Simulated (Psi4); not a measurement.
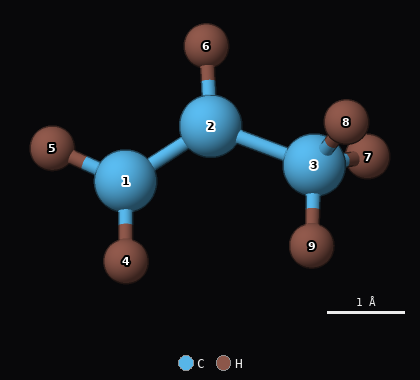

The structure (ball-and-stick view, seen at a tilt; atoms are numbered from 1 in the order of the input). Bond lengths as drawn: C–C 1.33 to 1.49 Å and C–H 1.08 to 1.09 Å.

## Single-point calculation, with input and output: C3H6

The run: single-point calculation of C3H6, SMILES C=CC. Method and program: PBE0/aug-cc-pVDZ, RKS (Psi4 1.11).

The geometry comes from this level: PBE0-D4/def2-TZVP.

## The program's output
```
Psi4 1.11 release

   => Loading Basis Set <=

    Name: AUG-CC-PVDZ
    Role: ORBITAL
    Keyword: BASIS

         ---------------------------------------------------------
                                   SCF
                              RKS Reference
                        1 Threads,   1525 MiB Core
         ---------------------------------------------------------

  ==> Geometry <==

    Molecular point group: c1
    Full point group: C1

    Geometry (in Bohr), charge = 0, multiplicity = 1:

       Center              X                  Y                   Z               Mass
    ------------   -----------------  -----------------  -----------------  -----------------
         C           -2.022158126879     0.910360478652    -0.913041940201    12.000000000000
         C            0.409919403121     0.366497298652    -0.662086310201    12.000000000000
         C            1.519755553121    -1.163991891348     1.423793389799    12.000000000000
         H           -3.411862716879     0.246310718652     0.443025529799     1.007825032230
         H           -2.713986856879     2.036070328652    -2.477735170201     1.007825032230
         H            1.731593853121     1.075522538652    -2.069743300201     1.007825032230
         H            2.496177043121    -2.830163421348     0.682831769799     1.007825032230
         H            2.928546383121    -0.073619921348     2.475236999799     1.007825032230
         H            0.070713563121    -1.797995011348     2.748302429799     1.007825032230

  Running in c1 symmetry.

  Rotational constants: A =      1.57148  B =      0.31314  C =      0.27429 [cm^-1]
  Rotational constants: A =  47111.90398  B =   9387.58106  C =   8223.14114 [MHz]
  Nuclear repulsion =   70.998120808223661

  Charge       = 0
  Multiplicity = 1
  Electrons    = 24
  Nalpha       = 12
  Nbeta        = 12

  ==> Algorithm <==

  SCF Algorithm Type is PK.
  DIIS enabled.
  MOM disabled.
  Fractional occupation disabled.
  Guess Type is SAD.
  Energy threshold   = 1.00e-06
  Density threshold  = 1.00e-06
  Integral threshold = 1.00e-12

  ==> Primary Basis <==

  Basis Set: AUG-CC-PVDZ
    Blend: AUG-CC-PVDZ
    Number of shells: 57
    Number of basis functions: 123
    Number of Cartesian functions: 129
    Spherical Harmonics?: true
    Max angular momentum: 2

  ==> DFT Potential <==

   => LibXC <=

    Version 7.1.2

   => Composite Functional: PBE0 <=

    PBE0 Hyb-GGA Exchange-Correlation Functional

    Deriv               =              1
    GGA                 =           TRUE
    Meta                =          FALSE

    Exchange Hybrid     =           TRUE
    MP2 Hybrid          =          FALSE

   => Exchange Functionals <=

    0.7500   Perdew, Burke & Ernzerhof

   => Exact (HF) Exchange <=

    0.2500               HF

   => Correlation Functionals <=

    1.0000   Perdew, Burke & Ernzerhof

   => LibXC Density Thresholds  <==

    XC_HYB_GGA_XC_PBEH:  1.00E-15

   => Molecular Quadrature <=

    Radial Scheme          =       TREUTLER
    Pruning Scheme         =           NONE
    Nuclear Scheme         =       TREUTLER

    Blocking Scheme        =         OCTREE
    BS radius alpha        =              1
    Pruning alpha          =              1
    Radial Points          =             99
    Spherical Points       =            590
    Total Points           =         501478
    Total Blocks           =           3547
    Max Points             =            256
    Max Functions          =            123
    Weights Tolerance      =       1.00E-15

  ==> Integral Setup <==

  Using in-core PK algorithm.
   Calculation information:
      Number of atoms:                   9
      Number of AO shells:              57
      Number of primitives:            117
      Number of atomic orbitals:       129
      Number of basis functions:       123

      Integral cutoff                 1.00e-12
      Number of threads:                 1

  Performing in-core PK
  Using 58163502 doubles for integral storage.
  We computed 1366697 shell quartets total.
  Whereas there are 1367031 unique shell quartets.

  ==> DiskJK: Disk-Based J/K Matrices <==

    J tasked:                  Yes
    K tasked:                  Yes
    wK tasked:                  No
    Memory [MiB]:             1029
    Schwarz Cutoff:          1E-12

  Cached 6.3% of DFT collocation blocks in 0.105 [GiB].

  Minimum eigenvalue in the overlap matrix is 5.3139576897E-05.
  Reciprocal condition number of the overlap matrix is 4.4827612880E-06.
    Using symmetric orthogonalization.

  ==> Pre-Iterations <==

  SCF Guess: Superposition of Atomic Densities via on-the-fly atomic UHF (no occupation information).

   -------------------------
    Irrep   Nso     Nmo
   -------------------------
     A        123     123
   -------------------------
    Total     123     123
   -------------------------

  ==> Iterations <==

                        Total Energy        Delta E     RMS |[F,P]|

   @RKS iter SAD:  -117.05801293043830   -1.17058e+02   0.00000e+00
   @RKS iter   1:  -117.38647878987084   -3.28466e-01   6.63779e-03 DIIS/ADIIS
   @RKS iter   2:  -117.25215447819575    1.34324e-01   7.54953e-03 DIIS/ADIIS
   @RKS iter   3:  -117.76051058057169   -5.08356e-01   7.50844e-04 DIIS/ADIIS
   @RKS iter   4:  -117.76219275914603   -1.68218e-03   5.96343e-04 DIIS/ADIIS
   @RKS iter   5:  -117.76490655146698   -2.71379e-03   9.54072e-05 DIIS
   @RKS iter   6:  -117.76497857598454   -7.20245e-05   2.39712e-05 DIIS
   @RKS iter   7:  -117.76498290135899   -4.32537e-06   4.84123e-06 DIIS
   @RKS iter   8:  -117.76498310234463   -2.00986e-07   5.31325e-07 DIIS
  Energy and wave function converged.

  ==> Post-Iterations <==

   Electrons on quadrature grid:
      Ntotal   =   24.0000010895 ; deviation = 1.090e-06

    Orbital Energies [Eh]
    ---------------------

    Doubly Occupied:

       1A    -10.237649     2A    -10.227770     3A    -10.221700
       4A     -0.814902     5A     -0.708408     6A     -0.570939
       7A     -0.482511     8A     -0.435347     9A     -0.426033
      10A     -0.382859    11A     -0.356056    12A     -0.270625

    Virtual:

      13A      0.003028    14A      0.010633    15A      0.020714
      16A      0.021904    17A      0.036394    18A      0.047988
      19A      0.054864    20A      0.083348    21A      0.091775
      22A      0.101029    23A      0.101122    24A      0.114277
      25A      0.120516    26A      0.122642    27A      0.128288
      28A      0.137366    29A      0.144014    30A      0.158709
      31A      0.177035    32A      0.186448    33A      0.214436
      34A      0.222715    35A      0.230828    36A      0.267127
      37A      0.270893    38A      0.314640    39A      0.322191
      40A      0.323980    41A      0.327239    42A      0.343258
      43A      0.351877    44A      0.364687    45A      0.370373
      46A      0.389011    47A      0.423892    48A      0.426914
      49A      0.440327    50A      0.452169    51A      0.470816
      52A      0.479209    53A      0.490862    54A      0.498287
      55A      0.508190    56A      0.525761    57A      0.529287
      58A      0.554286    59A      0.564431    60A      0.569043
      61A      0.583178    62A      0.592324    63A      0.611849
      64A      0.614955    65A      0.654175    66A      0.667285
      67A      0.692404    68A      0.697256    69A      0.732301
      70A      0.733558    71A      0.747688    72A      0.776852
      73A      0.824205    74A      0.897708    75A      0.926672
      76A      0.931008    77A      0.963206    78A      0.975465
      79A      1.045888    80A      1.114465    81A      1.140908
      82A      1.215681    83A      1.264635    84A      1.343957
      85A      1.378275    86A      1.386583    87A      1.420212
      88A      1.451442    89A      1.496667    90A      1.526640
      91A      1.557620    92A      1.618539    93A      1.626822
      94A      1.649850    95A      1.697248    96A      1.718302
      97A      1.732553    98A      1.762104    99A      1.842594
     100A      1.845061   101A      1.866151   102A      1.900249
     103A      1.910724   104A      1.966293   105A      1.994123
     106A      2.006654   107A      2.060106   108A      2.082842
     109A      2.176693   110A      2.185286   111A      2.225633
     112A      2.292456   113A      2.373940   114A      2.413419
     115A      2.445085   116A      2.509822   117A      2.566331
     118A      2.600142   119A      2.662490   120A      2.677823
     121A      2.806000   122A      3.066156   123A      3.227629

    Final Occupation by Irrep:
              A
    DOCC [    12 ]
    NA   [    12 ]
    NB   [    12 ]

  @RKS Final Energy:  -117.76498310234463

   => Energetics <=

    Nuclear Repulsion Energy =             70.9981208082236606
    One-Electron Energy =                -297.3041064703454595
    Two-Electron Energy =                 122.4672462277569309
    DFT Exchange-Correlation Energy =     -13.9262436679797634
    Empirical Dispersion Energy =           0.0000000000000000
    VV10 Nonlocal Energy =                  0.0000000000000000
    Total Energy =                       -117.7649831023446296

Computation Completed

Properties will be evaluated at   0.000000,   0.000000,   0.000000 [a0]

Properties computed using the SCF density matrix

 Multipole Moments:

 ------------------------------------------------------------------------------------
     Multipole            Electronic (a.u.)      Nuclear  (a.u.)        Total (a.u.)
 ------------------------------------------------------------------------------------

 L = 1.  Multiply by 2.5417464519 to convert [e a0] to [Debye]
 Dipole X            :         -0.4045307            0.5462822            0.1417515
 Dipole Y            :          0.6004897           -0.6666795           -0.0661897
 Dipole Z            :         -0.8262089            0.8939091            0.0677002
 Magnitude           :                                                    0.1704638

 ------------------------------------------------------------------------------------

	total time  =         50 seconds =       0.83 minutes

    Psi4 run time: 0:00:49.90
```

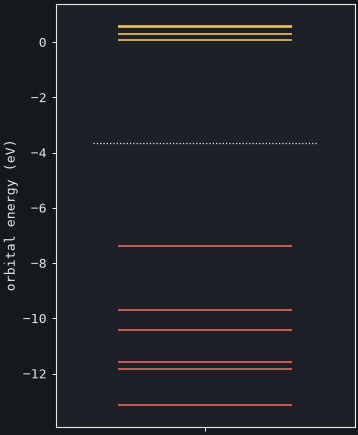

Orbital energies near the frontier; the dotted line parts filled from empty levels, and levels within 0.02 eV of each other stand side by side. Highest filled −7.36 eV, lowest empty 0.08 eV, 7.44 eV apart.

This output came from the following input.

## Input file (job.in)
```
memory 1600 MB

molecule {
  0 1
  C     -2.13425669     1.04709725    -1.09641910
  C      0.29782084     0.50323407    -0.84546347
  C      1.40765699    -1.02725512     1.24041623
  H     -3.52396128     0.38304749     0.25964837
  H     -2.82608542     2.17280710    -2.66111233
  H      1.61949529     1.21225931    -2.25312046
  H      2.38407848    -2.69342665     0.49945461
  H      2.81644782     0.06311685     2.29185984
  H     -0.04138500    -1.66125824     2.56492527
  units au
  symmetry c1
}

set {
  puream               true
  scf_type             pk
  dft_radial_points    99
  dft_spherical_points 590
  d_convergence        1e-06
  e_convergence        1e-06
}

result = energy("pbe0/aug-cc-pVDZ")
```

Launch command:
```bash
psi4 job.in job.out -n 1
```

## Summary

```csv
quantity,value
outcome,converged
total energy,−117.764983 hartree
basis functions,123
HOMO,−7.36 eV
LUMO,0.08 eV
dipole moment,0.43 D
hardware,"1 thread of Intel Xeon @ 2.50GHz (Skylake/Cascade Lake), 12 GiB of memory available, shared host"
wall time,52 s
peak memory,0.8 GiB
```
